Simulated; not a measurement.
# RbLu2: what a guessed cell relaxes into, part 2 of 2

The task: take a trial cell of RbLu2 to zero force and stress.

DFT PBE, scalar-relativistic, plane waves, PAW. Earlier steps stand in the parts before.

**4. Relaxation on the finer mesh**

The end of the coarse run is made exact in the group found at a tolerance of 0.06 Å and reduced to its primitive cell.

Contents of input.yaml:

```yaml
crystal:
  lattice:
    - [0.0, 4.1307794613, 4.1307794613]
    - [4.1307794613, 0.0, 4.1307794613]
    - [4.1307794613, 4.1307794613, 0.0]
  atoms:
    - { symbol: Rb, position: [0.0, 0.0, 0.0] }
    - { symbol: Lu, position: [0.75, 0.75, 0.75] }
    - { symbol: Lu, position: [0.5, 0.5, 0.5] }
basis:
  ecutwfc: 420
kpoints:
  mp_grid: { grid: [10, 10, 10] }
hamiltonian:
  xc: pbe
scf:
  occupations: { method: gaussian, width: 0.1 }
output:
  forces: true
  stress: true
  eigenvalues: true
  write_density: true
  write_potential: true
  elf: true
  volumetric_format: npy
relax:
  adjacent_minimum: "off"
  f_tol: 0.01
  max_steps: 80
  cell: { stress_tol: 0.05 }
```

On the command line:

```sh
> dft run input.yaml --threads 1 --pin off --max-ram 2560MiB --backend cpu --events-out ev --progress --plain --runs-dir out
```

Log:

```text
Warning: RAYON_NUM_THREADS=1 ignored (pool sized by the plan → 1); use --threads N
Engine: dft, aarch64-unknown-linux-gnu
Pseudopotentials: kind: paw
Pseudopotential: Rb, paw, valence charge 9, recommended cutoff 420 eV (normal), Rb.paw
Pseudopotential: Lu, paw, valence charge 25, recommended cutoff 420 eV (normal), Lu.paw
Functional definition: PBE
  parameter kappa = 0.804
  parameter beta = 0.06672455060314922
  exchange = pbe_x(kappa = kappa, mu = beta*pi^2/3)
  correlation = pbe_c(beta = beta)
Crystal: 3 atoms, lattice volume = 140.970 Å³
Basis set: ecut = 420 eV, 2733 PW (Γ), exchange–correlation on 80×80×80 points (8 copies of the dense FFT grid, shifted against one another)
Bands: 36, of which v1, the nominal top of the filled ones, is band 30 counted from 1 (29 counted from 0)
Symmetry: 24 space group operations
Space group: F-43m (ITA 216), of the structure as read, at distance tolerance 5.2e-5 Å
k-points: 47 of 1000 (time reversal used)
Non-local potential: Rb, projectors of the file, l = 0: 3, l = 1: 2, l = 2: 2
Non-local potential: Lu, projectors of the file, l = 0: 3, l = 1: 2, l = 2: 2, l = 3: 3
PAW form: soft (Blöchl's): semilocal exchange-correlation on the pseudo side does not see the compensation charge
PAW one-centre angular grid: Rb, 110 points (default); XC on 64 Gauss nodes
PAW one-centre angular grid: Lu, 590 points (default); XC on 64 Gauss nodes
Initial density: superposition of atomic densities (neutral atoms: chi_scale 0, normalization atom), corrected by the library's trained network
Initial wavefunctions: pseudopotential atomic-orbital guess
Functional: x = pbe(κ = 0.804, μ = 0.2195149727645171), c = pbe(β = 0.06672455060314922)
SCF iter   1: F=—  HF=-32728.387056 eV  |F-HF|=—  |Δ(HF+E_count)|=         —  Δρ=3.19e-3  dr2=2.37e-2  ethr=1.77e-3  ⟨swp⟩=7.0  Hψ=7215  notcnv=0
preconditioner: auto → LDOS  [metal: Δε(μ)=0.016 eV  Ē_g=7.256 eV  σ=0.100 eV  W_gap=0.09  n_scr=26 (ndim 8)  ℏωp=20.0 eV  f_vac=0.071  D(μ)=6.36/eV (n_scr^D=58)  β→1.0]
SCF iter   2: F=—  HF=-32728.404988 eV  |F-HF|=—  |Δ(HF+E_count)|=   1.79e-2  Δρ=3.93e-3  dr2=2.06e-2  ethr=4.01e-5  ⟨swp⟩=3.0  Hψ=5335  notcnv=0
SCF iter   3: F=—  HF=-32728.381783 eV  |F-HF|=—  |Δ(HF+E_count)|=   2.32e-2  Δρ=1.61e-3  dr2=4.23e-3  ethr=3.49e-5  ⟨swp⟩=3.0  Hψ=3837  notcnv=0
SCF iter   4: F=—  HF=-32728.379703 eV  |F-HF|=—  |Δ(HF+E_count)|=   2.08e-3  Δρ=3.08e-4  dr2=4.27e-4  ethr=7.16e-6  ⟨swp⟩=3.0  Hψ=4634  notcnv=0
SCF iter   5: F=—  HF=-32728.379670 eV  |F-HF|=—  |Δ(HF+E_count)|=   3.26e-5  Δρ=1.79e-4  dr2=6.82e-5  ethr=7.24e-7  ⟨swp⟩=2.0  Hψ=2587  notcnv=0
SCF iter   6: F=—  HF=-32728.379705 eV  |F-HF|=—  |Δ(HF+E_count)|=   3.48e-5  Δρ=2.17e-4  dr2=8.53e-5  ethr=1.16e-7  ⟨swp⟩=3.0  Hψ=3852  notcnv=0
SCF iter   7: F=—  HF=-32728.379639 eV  |F-HF|=—  |Δ(HF+E_count)|=   6.59e-5  Δρ=6.06e-5  dr2=1.25e-5  ethr=1.16e-7  ⟨swp⟩=3.0  Hψ=3630  notcnv=0
SCF iter   8: F=—  HF=-32728.379634 eV  |F-HF|=—  |Δ(HF+E_count)|=   4.31e-6  Δρ=3.24e-5  dr2=1.98e-6  ethr=2.13e-8  ⟨swp⟩=2.7  Hψ=3346  notcnv=0
SCF iter   9: F=—  HF=-32728.379634 eV  |F-HF|=—  |Δ(HF+E_count)|=   7.83e-7  Δρ=9.44e-6  dr2=1.98e-7  ethr=3.36e-9  ⟨swp⟩=2.7  Hψ=3532  notcnv=0
SCF iter  10: F=-32728.379634 eV  HF=-32728.379634 eV  |F-HF|=4.83e-9  |Δ(HF+E_count)|=   3.59e-8  Δρ=2.11e-6  dr2=1.12e-8  ethr=1.69e-10  ⟨swp⟩=15.6  Hψ=20420  notcnv=0
SCF 1 converged in 10 iterations: F = -32728.379634 eV  dr2 = 1.12e-8
  Residual-converged pass: ⟨swp⟩=1.0  Hψ=1881  notcnv=0  max |occ|·‖R‖ = 7.0e-9 eV (tolerance 1.0e-8 eV)  dr2=1.12e-8  dr2_onsite=1.40e-9  max |Δocc| = 2.0e-11
relax step   1: F+E_penalty+E_count = -32728.37963362 eV  Δ(F+E_penalty+E_count) = +0.000e0 eV  max|allowed force component| = 8.789e-17 eV/Å  Δτ_max = 0.0000 Å  P = +0.219 GPa  Ω = 140.970 Å³  (10 SCF iters, dr2 threshold 1.00e-7 eV, accepted)
Crystal: 3 atoms, lattice volume = 141.974 Å³
Initial density: handed on by an earlier stage of this run
Initial wavefunctions: those handed on with the density
iter 1 solved again at ethr=1.03e-7 eV; its pass at ethr=3.10e-3 eV (dr2=6.10e-5 eV) is discarded
SCF iter   1: F=—  HF=-32728.380603 eV  |F-HF|=—  |Δ(HF+E_count)|=         —  Δρ=1.04e-4  dr2=3.40e-5  ethr=1.03e-7  ⟨swp⟩=4.0  Hψ=11813  notcnv=0
preconditioner: auto → LDOS  [metal: Δε(μ)=0.004 eV  Ē_g=7.192 eV  σ=0.100 eV  W_gap=0.02  n_scr=26 (ndim 8)  ℏωp=20.0 eV  f_vac=0.054  D(μ)=6.46/eV (n_scr^D=58)  β→1.0]
SCF iter   2: F=—  HF=-32728.380599 eV  |F-HF|=—  |Δ(HF+E_count)|=   3.84e-6  Δρ=7.62e-5  dr2=1.36e-5  ethr=5.76e-8  ⟨swp⟩=2.0  Hψ=3043  notcnv=0
SCF iter   3: F=—  HF=-32728.380594 eV  |F-HF|=—  |Δ(HF+E_count)|=   4.50e-6  Δρ=4.91e-5  dr2=5.79e-6  ethr=2.30e-8  ⟨swp⟩=3.2  Hψ=3817  notcnv=0
SCF iter   4: F=—  HF=-32728.380593 eV  |F-HF|=—  |Δ(HF+E_count)|=   1.92e-6  Δρ=2.45e-5  dr2=2.34e-6  ethr=9.82e-9  ⟨swp⟩=2.0  Hψ=2929  notcnv=0
SCF iter   5: F=—  HF=-32728.380592 eV  |F-HF|=—  |Δ(HF+E_count)|=   4.61e-7  Δρ=7.87e-6  dr2=2.25e-7  ethr=3.96e-9  ⟨swp⟩=2.1  Hψ=2753  notcnv=0
SCF iter   6: F=—  HF=-32728.380592 eV  |F-HF|=—  |Δ(HF+E_count)|=   1.48e-8  Δρ=5.74e-6  dr2=7.81e-8  ethr=2.04e-10  ⟨swp⟩=15.5  Hψ=21178  notcnv=0
SCF iter   7: F=-32728.380592 eV  HF=-32728.380592 eV  |F-HF|=3.70e-9  |Δ(HF+E_count)|=   4.04e-8  Δρ=1.74e-6  dr2=8.66e-9  ethr=1.32e-10  ⟨swp⟩=12.9  Hψ=17296  notcnv=0
SCF 2 converged in 7 iterations: F = -32728.380592 eV  dr2 = 8.66e-9
  Residual-converged pass: ⟨swp⟩=1.1  Hψ=1883  notcnv=0  max |occ|·‖R‖ = 7.1e-9 eV (tolerance 1.0e-8 eV)  dr2=8.66e-9  dr2_onsite=1.19e-9  max |Δocc| = 1.0e-11
relax step   2: F+E_penalty+E_count = -32728.38059202 eV  Δ(F+E_penalty+E_count) = -9.584e-4 eV  max|allowed force component| = 8.789e-17 eV/Å  Δτ_max = 0.0000 Å  P = +0.125 GPa  Ω = 141.974 Å³  energy of the carried Pulay correction = -1.198e-4 eV  (7 SCF iters, dr2 threshold 1.20e-7 eV, accepted)
Crystal: 3 atoms, lattice volume = 143.327 Å³
Basis set: ecut = 420 eV, 2741 PW (Γ), exchange–correlation on 80×80×80 points (8 copies of the dense FFT grid, shifted against one another)
iter 1 solved again at ethr=1.91e-7 eV; its pass at ethr=3.10e-3 eV (dr2=1.13e-4 eV) is discarded
SCF iter   1: F=—  HF=-32728.380985 eV  |F-HF|=—  |Δ(HF+E_count)|=         —  Δρ=1.35e-4  dr2=5.73e-5  ethr=1.91e-7  ⟨swp⟩=4.0  Hψ=11974  notcnv=0
preconditioner: auto → LDOS  [metal: Δε(μ)=0.004 eV  Ē_g=7.190 eV  σ=0.100 eV  W_gap=0.02  n_scr=26 (ndim 8)  ℏωp=19.9 eV  f_vac=0.055  D(μ)=6.54/eV (n_scr^D=58)  β→1.0]
SCF iter   2: F=—  HF=-32728.380981 eV  |F-HF|=—  |Δ(HF+E_count)|=   3.77e-6  Δρ=1.06e-4  dr2=2.50e-5  ethr=9.71e-8  ⟨swp⟩=2.1  Hψ=3189  notcnv=0
SCF iter   3: F=—  HF=-32728.380970 eV  |F-HF|=—  |Δ(HF+E_count)|=   1.08e-5  Δρ=5.76e-5  dr2=1.03e-5  ethr=4.24e-8  ⟨swp⟩=3.4  Hψ=4010  notcnv=0
SCF iter   4: F=—  HF=-32728.380968 eV  |F-HF|=—  |Δ(HF+E_count)|=   2.01e-6  Δρ=3.22e-5  dr2=4.36e-6  ethr=1.74e-8  ⟨swp⟩=2.0  Hψ=2733  notcnv=0
SCF iter   5: F=—  HF=-32728.380967 eV  |F-HF|=—  |Δ(HF+E_count)|=   8.41e-7  Δρ=1.08e-5  dr2=4.29e-7  ethr=7.39e-9  ⟨swp⟩=2.0  Hψ=2647  notcnv=0
SCF iter   6: F=—  HF=-32728.380967 eV  |F-HF|=—  |Δ(HF+E_count)|=   2.04e-8  Δρ=7.61e-6  dr2=1.40e-7  ethr=7.28e-10  ⟨swp⟩=2.4  Hψ=3573  notcnv=0
SCF iter   7: F=-32728.380967 eV  HF=-32728.380967 eV  |F-HF|=9.70e-9  |Δ(HF+E_count)|=   6.52e-8  Δρ=2.50e-6  dr2=1.80e-8  ethr=6.62e-11  ⟨swp⟩=12.0  Hψ=19876  notcnv=0
SCF 3 converged in 7 iterations: F = -32728.380967 eV  dr2 = 1.80e-8
relax step   3: F+E_penalty+E_count = -32728.38096732 eV  Δ(F+E_penalty+E_count) = -3.753e-4 eV  max|allowed force component| = 9.869e-17 eV/Å  Δτ_max = 0.0000 Å  P = +0.003 GPa  Ω = 143.327 Å³  energy of the carried Pulay correction = -2.798e-4 eV  (7 SCF iters, dr2 threshold 3.91e-8 eV, accepted)
Initial wavefunctions: pseudopotential atomic-orbital guess (no wavefunctions were taken with the density)
iter 1 solved again at ethr=4.70e-8 eV; its pass at ethr=3.10e-3 eV (dr2=2.77e-5 eV) is discarded
SCF iter   1: F=—  HF=-32728.381249 eV  |F-HF|=—  |Δ(HF+E_count)|=         —  Δρ=3.11e-5  dr2=9.23e-8  ethr=4.70e-8  ⟨swp⟩=7.9  Hψ=17058  notcnv=0
preconditioner: auto → LDOS  [metal: Δε(μ)=0.004 eV  Ē_g=7.188 eV  σ=0.100 eV  W_gap=0.02  n_scr=26 (ndim 8)  ℏωp=19.9 eV  f_vac=0.055  D(μ)=6.56/eV (n_scr^D=58)  β→1.0]
SCF iter   2: F=—  HF=-32728.381268 eV  |F-HF|=—  |Δ(HF+E_count)|=   1.92e-5  Δρ=1.17e-5  dr2=1.34e-7  ethr=1.56e-10  ⟨swp⟩=4.3  Hψ=5836  notcnv=0
SCF iter   3: F=—  HF=-32728.381268 eV  |F-HF|=—  |Δ(HF+E_count)|=   3.32e-7  Δρ=5.59e-6  dr2=3.55e-8  ethr=1.56e-10  ⟨swp⟩=3.0  Hψ=3795  notcnv=0
SCF iter   4: F=—  HF=-32728.381268 eV  |F-HF|=—  |Δ(HF+E_count)|=   2.05e-8  Δρ=8.13e-7  dr2=2.40e-9  ethr=6.01e-11  ⟨swp⟩=3.0  Hψ=4106  notcnv=0
SCF iter   5: F=—  HF=-32728.381268 eV  |F-HF|=—  |Δ(HF+E_count)|=   2.06e-9  Δρ=4.48e-7  dr2=9.65e-10  ethr=4.06e-12  ⟨swp⟩=2.0  Hψ=2734  notcnv=0
SCF iter   6: F=—  HF=-32728.381268 eV  |F-HF|=—  |Δ(HF+E_count)|=  3.31e-10  Δρ=5.13e-7  dr2=2.76e-10  ethr=1.63e-12  ⟨swp⟩=3.1  Hψ=3686  notcnv=0
SCF iter   7: F=-32728.381268 eV  HF=-32728.381268 eV  |F-HF|=7.28e-12  |Δ(HF+E_count)|=  3.82e-10  Δρ=7.92e-8  dr2=1.31e-11  ethr=1.00e-12  ⟨swp⟩=8.3  Hψ=14549  notcnv=0
SCF 4 converged in 7 iterations: F = -32728.381268 eV  dr2 = 1.31e-11
relax step   4: F+E_penalty+E_count = -32728.38126790 eV  Δ(F+E_penalty+E_count) = -3.006e-4 eV  max|allowed force component| = 8.018e-17 eV/Å  Δτ_max = 0.0000 Å  P = +0.005 GPa  Ω = 143.327 Å³  stress off target by 4.61e-3 GPa  SCF on the basis re-selected at this cell (its energy is not comparable with the rows above)  (7 SCF iters)
basis re-selected at this cell: Δ(F+E_penalty+E_count) = -3.006e-4 eV, ΔP = +0.002 GPa vs the last step (what re-selecting the basis moved, of the pressure what is left beyond the Pulay correction that the steps carried, after the strain that the cell walked since its last selection, with what the two solves' SCF thresholds leave and, on support functions, any second-order correction that the steps lacked; it is no measure of the basis error at this ecutwfc). This SCF's stress stands 4.61e-3 GPa from its target on what of the cell is left free (relax.cell.stress_tol is 5.00e-2 GPa) and its largest allowed force component is 8.02e-17 eV/Å (relax.f_tol is 1.00e-2 eV/Å): within both
SCF converged after 7 iterations
Free energy (F): -32728.381268 eV
Harris-Foulkes:  -32728.381268 eV  (|F-HF|=7.28e-12)
Internal energy: -32728.348485 eV  (E = F + TS)
E sigma→0 (E₀):  -32728.364876 eV
Entropy (-TS):   -0.032783 eV (-10.928 meV/atom)
Fermi energy:    6.658260 eV
--- Per-component energies (eV) ---
  E_band       = -489.379174
  E_kinetic    = 1015.999442
  E_local      = -17647.055590  (includes V_loc(G=0)·N_el)
  E_nonlocal   = 1332.231236
  E_hartree    = 7392.978355
  E_xc         = -559.366809
  E_vxc        = -643.424053  (∫ρ·V_xc dr)
  E_paw        = -17367.717299  (= ΣΔE_a)
  E_vpaw       = 666.913068  (= ΣTr[D̂ρ^β])
  E_aug_tail   = 0.000063  (compensation charges beyond the density's cutoff)
  E_ewald      = -6895.417882
  E_smearing   = -0.032783  (= −TS)
  E_closure    = 0.000000  (closes the sum)
  Σ components = -32728.381268   (vs F -32728.381268, Δ=0.00e0)
--- Forces (eV/Å), atoms counted from 1 ---
  atom   1  Rb    -0.00000000    -0.00000000     0.00000000
  atom   2  Lu    -0.00000000     0.00000000    -0.00000000
  atom   3  Lu     0.00000000    -0.00000000     0.00000000
  max |Σ_I F_I| component: 4.63e-17 eV/Å
--- Stress (GPa, compression-positive) ---
        0.004607       0.000000       0.000000
        0.000000       0.004607       0.000000
        0.000000      -0.000000       0.004607
  P = ⅓ Tr σ = 0.0046 GPa (0.046 kbar)
--- Band table (eV; the first three rows and the last of 47) ---
  k-point 0: bands = ["-51.0172", "-50.9284", "-21.6588", "-21.6588", "-21.6588", "-21.5518", "-21.5518", "-21.5518", "-20.8714", "-5.0579", "-5.0579", "-5.0579", "0.2741", "0.2843", "0.2843", "0.2843", "0.2869", "0.2869", "0.2869", "0.3531", "0.3612", "0.3612", "0.3612", "0.3654", "0.3654", "0.3654", "2.3031", "6.5371", "6.5371", "6.7718", "6.7718", "6.7718", "7.5947", "7.5947", "7.5947", "9.9731"]
  k-point 1: bands = ["-51.0172", "-50.9285", "-21.6594", "-21.6594", "-21.6584", "-21.5528", "-21.5511", "-21.5511", "-20.8708", "-5.0617", "-5.0582", "-5.0582", "0.2745", "0.2843", "0.2843", "0.2843", "0.2868", "0.2869", "0.2869", "0.3529", "0.3608", "0.3608", "0.3612", "0.3653", "0.3655", "0.3655", "2.3867", "6.5622", "6.5622", "6.6490", "6.7901", "6.7901", "7.4779", "7.6035", "7.6035", "9.9450"]
  k-point 2: bands = ["-51.0171", "-50.9285", "-21.6611", "-21.6611", "-21.6576", "-21.5551", "-21.5494", "-21.5494", "-20.8691", "-5.0714", "-5.0592", "-5.0592", "0.2757", "0.2842", "0.2842", "0.2844", "0.2864", "0.2869", "0.2869", "0.3525", "0.3600", "0.3600", "0.3612", "0.3651", "0.3657", "0.3657", "2.6281", "6.3252", "6.6337", "6.6337", "6.8314", "6.8314", "7.1838", "7.6399", "7.6399", "9.8228"]
  k-point 46: bands = ["-51.0169", "-50.9287", "-21.6744", "-21.6723", "-21.6367", "-21.5755", "-21.5418", "-21.5385", "-20.8636", "-5.0868", "-5.0701", "-5.0657", "0.2806", "0.2841", "0.2848", "0.2851", "0.2852", "0.2858", "0.2868", "0.3506", "0.3576", "0.3585", "0.3598", "0.3645", "0.3650", "0.3663", "4.4220", "4.5594", "6.1896", "6.1926", "6.9753", "7.0490", "7.5221", "7.6476", "8.4679", "8.5609"]
--- Relaxed structure (3 steps of the walk, 3 accepted, 1 SCFs on fresh bases) ---
  F+E_penalty+E_count = -32728.38126790 eV   max|allowed force component| = 8.018e-17 eV/Å   (the final SCF, on the basis selected at the relaxed cell)
  cell:  # Å, volume = 143.3270 Å³
    - [-1.6432574806088276e-33, 4.153676522483401, 4.153676522483401]
    - [4.153676522483401, -3.783313734424976e-33, 4.153676522483401]
    - [4.153676522483401, 4.153676522483401, -7.133520846053825e-34]
  atoms:
    - { symbol: Rb, position: [3.095308047393775e-34, -3.2377699240520668e-34, -3.3931828804065656e-34] }
    - { symbol: Lu, position: [0.75, 0.75, 0.75] }
    - { symbol: Lu, position: [0.5, 0.5, 0.5] }
```

Run time: 4.8 min. Hardware: 1 thread of Arm Neoverse N1, shared host; peak memory 0.48 GiB.

Relaxation path:

```
step  E - E(step 1) (eV/cell)  largest force component (eV/Å)  pressure (GPa)  volume (Å³)
   1                   0.0000                          0.0000            0.22       140.97
   2                  -0.0010                          0.0000            0.13       141.97
   3                  -0.0013                          0.0000            0.00       143.33
   4                  -0.0016                          0.0000            0.00       143.33
```

Step 1 is the start. Step 4 repeats the geometry before it on a plane-wave basis chosen anew for that cell, so its energy need not be comparable with the rows above.

Lengths and angles in the start's conventional setting:

|  | before | after | change |
| --- | --- | --- | --- |
| a (Å) | 8.262 | 8.307 | +0.6 % |
| b (Å) | 8.262 | 8.307 | +0.6 % |
| c (Å) | 8.262 | 8.307 | +0.6 % |
| volume (Å³/atom) | 46.99 | 47.78 | +1.7 % |
| shortest distance (Å) | 3.577 | 3.597 | +0.6 % |
| space group (0.01 Å) | F-43m | F-43m | same |

Forces and stress were held to the start's 24 operations: a distortion of lower symmetry was not tested.

Axes a, b and c in the maps are those of this run's conventional cell (a, b, c = 8.307, 8.307, 8.307 Å).

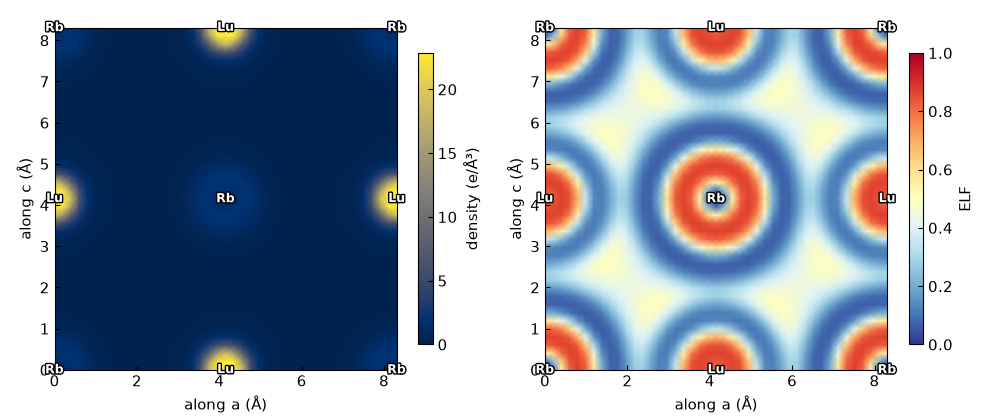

Density (left) and ELF (right) in a lattice plane of the grid's cell (edges 8.31 and 8.31 Å, at 0.000 of the third edge), which holds Rb and Lu. Only atoms in the plane are labelled; the density scale stops at 22.86 e/Å³. Both are smooth fields of the valence electrons: close to the nuclei they are not physical.

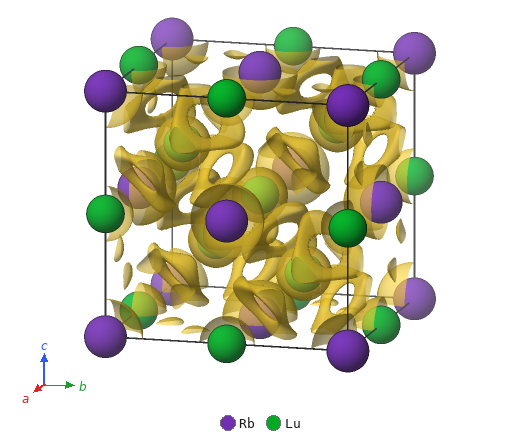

Surface of ELF = 0.46, drawn in one cell.

The highest ELF values outside the cores: 0.52 between the atoms, 2.1 Å from Lu.

**5. Changed: ecutwfc 36.7 Ry, n_extra_bands 8**

Contents of input.yaml:

```yaml
crystal:
  lattice:
    - [0.0, 4.1536765225, 4.1536765225]
    - [4.1536765225, 0.0, 4.1536765225]
    - [4.1536765225, 4.1536765225, 0.0]
  atoms:
    - { symbol: Rb, position: [0.0, 0.0, 0.0] }
    - { symbol: Lu, position: [0.75, 0.75, 0.75] }
    - { symbol: Lu, position: [0.5, 0.5, 0.5] }
basis:
  ecutwfc: "36.7 Ry"
kpoints:
  mp_grid: { grid: [10, 10, 10] }
hamiltonian:
  xc: pbe
scf:
  occupations: { method: gaussian, width: 0.1 }
  n_extra_bands: 8
output:
  forces: true
  eigenvalues: true
  stress: true
```

On the command line:

```sh
> dft run input.yaml --threads 1 --pin off --max-ram 2560MiB --backend cpu --events-out ev --progress --plain --runs-dir out
```

Log, cut to the lines that bear on the results:

```text
Warning: RAYON_NUM_THREADS=1 ignored (pool sized by the plan → 1); use --threads N
scf.n_extra_bands = 8 over 30 filled bands (N_el = 59.0): the run solves 38 bands
[...]
[... 4 set-up lines as earlier in the session ...]
[...]
Crystal: 3 atoms, lattice volume = 143.327 Å³
Basis set: ecut = 499.3289376138798 eV, 3695 PW (Γ), exchange–correlation on 90×90×90 points (8 copies of the dense FFT grid, shifted against one another)
Bands: 38, of which v1, the nominal top of the filled ones, is band 30 counted from 1 (29 counted from 0)
[... 2 set-up lines as earlier in the session ...]
k-points: 47 of 1000 (time reversal used)
[...]
SCF iter   1: F=—  HF=-32728.385093 eV  |F-HF|=—  |Δ(HF+E_count)|=         —  Δρ=3.14e-3  dr2=2.42e-2  ethr=1.77e-3  ⟨swp⟩=6.2  Hψ=6884  notcnv=0
[...]
SCF iter  10: F=-32728.383274 eV  HF=-32728.383274 eV  |F-HF|=1.09e-8  |Δ(HF+E_count)|=   2.16e-9  Δρ=2.56e-6  dr2=1.66e-8  ethr=1.69e-10  ⟨swp⟩=9.9  Hψ=7654  notcnv=0
[...]
SCF converged after 10 iterations
Free energy (F): -32728.383274 eV
[...]
E sigma→0 (E₀):  -32728.366884 eV
Entropy (-TS):   -0.032781 eV (-10.927 meV/atom)
Fermi energy:    6.658299 eV
[...]
--- Forces (eV/Å), atoms counted from 1 ---
  atom   1  Rb    -0.00000000     0.00000000    -0.00000000
  atom   2  Lu    -0.00000000     0.00000000     0.00000000
  atom   3  Lu     0.00000000    -0.00000000    -0.00000000
[...]
--- Stress (GPa, compression-positive) ---
        0.005220       0.000000       0.000000
       -0.000000       0.005220      -0.000000
        0.000000      -0.000000       0.005220
  P = ⅓ Tr σ = 0.0052 GPa (0.052 kbar)
--- Band table (eV; the first three rows and the last of 47) ---
[...]
```

Run time: 57 s. Hardware: 1 thread of Arm Neoverse N1, shared host; peak memory 0.53 GiB.

| run | ending | energy change | pressure (GPa) | gap (eV) | force (eV/Å) | cycles | time |
| --- | --- | --- | --- | --- | --- | --- | --- |
| step 4 | converged | 0 | 0.0 | 0.00 | 0.00 | - | 4.8 min |
| variant | converged | -0.7 meV/atom | 0.0 | 0.00 | 0.00 | 10 | 57 s |

Changing the cutoff and band count moves the energy by -0.7 meV/atom. More plane waves (499.329 against 420 eV) lower the energy, so the reference carries at least that much basis error.

**6. What came out**

The summary covers parts 1 to 2. Changes of volume or cell count from the first structure of part 1.

```
                              quantity                                                                      value
symmetry at the end (tolerance 0.05 Å)                                                space group F-43m (No. 216)
                     conventional cell  a = 8.307 Å, b = 8.307 Å, c = 8.307 Å, α = 90.00°, β = 90.00°, γ = 90.00°
                                volume                                                              47.78 Å³/atom
              energy over the elements                                                              +1.28 eV/atom
                       gap on the mesh                                                               none (metal)
```

In words: The space group F-43m (No. 216) is kept, and the volume per atom grows by 72.4 % from the first guess. The formation energy is positive, so the separate elements lie lower. No finished test with a distortion of lower symmetry is shown, so the end may be a saddle point. The runs treat Lu without spin-orbit coupling.
